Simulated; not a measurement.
# Gap against strain: (8,0) SiC nanotube

How it was computed: unnamed code, plane waves with PAW datasets, PBE, Fermi-Dirac smearing of 0.05 eV, no spin-orbit coupling. The period is scaled from its relaxed value of 5.344 Å and the atoms relax, within the symmetry of the start, at each strain ε (in %); gaps, in eV, are read on a band path.

| period (Å) | energy (eV a cell) | place of the conduction minimum (Γ = 0, Z = 1) | ε | gap |
| --- | --- | --- | --- | --- |
| 5.130 | +1.026 | 0.00 | −4 | 1.482 |
| 5.237 | +0.256 | 0.00 | −2 | 1.428 |
| 5.344 | 0.000 | 0.00 | 0 | 1.352 |
| 5.557 | +0.987 | 0.00 | 4 | 1.173 |
| 5.664 | +2.187 | 0.00 | 6 | 1.084 |

One run is withheld: period (Å) = 5.450, with ε = 2. Fit a straight line gap = a + b × ε to the 5 rows shown and predict it.

**Fit.** The means are 0.8 for ε and 1.304 for gap. The sum of products of deviations is −2.802 and the sum of squares in ε is 68.8, so b = −2.802 / 68.8 = −0.04073 and a = 1.304 − (−0.04073) × 0.8 = 1.336. The residuals' standard deviation, with 3 degrees of freedom, is σ = 0.015.

**Prediction.** gap = 1.336 + (−0.04073) × 2 = 1.255. The run gave 1.264, so the prediction less the run is −0.0092. The standard error of a prediction there, σ√(1 + 1/5 + (2 − 0.8)²/68.8), is 0.017, and the miss is 0.54 times that, for a point between the fitted rows. With so few rows σ is itself uncertain.

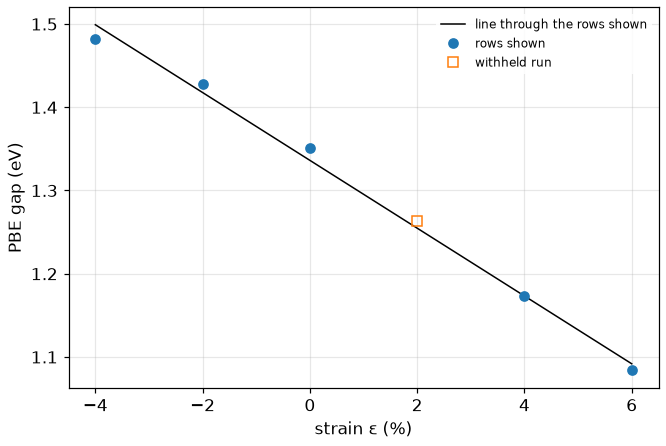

The fitted line, the rows shown and the withheld run.

The gap narrows at every step from compression to tension.

**Limits.** Kohn-Sham gaps of a wire among periodic images, which in a check on one flat ribbon (7 Å apart) lowered the gap by 0.2 eV and flattened the slope; the slope b × 100 is a mean deformation potential of the gap, in eV per unit strain. Between neighbouring runs it lies between −4.5 and −2.7 eV. The unstrained row comes from a denser mesh than the others, which shifts its energy a little. Series of this kind are told only where this holds: a gap at every strain (compound wires with polar facets were set aside first). 88 of 101 did.

Measured cost of this study's runs, whether or not they are used above (PBE, SiC, 32 atoms, cutoff 420 eV), all on 4 threads of Arm Neoverse V1, shared host:

| run | k-mesh | runs | wall time |
| --- | --- | --- | --- |
| cell relaxation | 1×1×15 | 1 | 93 s |
| SCF, bands and DOS | 1×1×15 | 1 | 4.7 min |
| relaxation of atoms and bands | 1×1×12 | 3 | 5 to 5.1 min each |
| relaxation of atoms and bands | 1×1×11 | 2 | 5.3 to 5.6 min each |
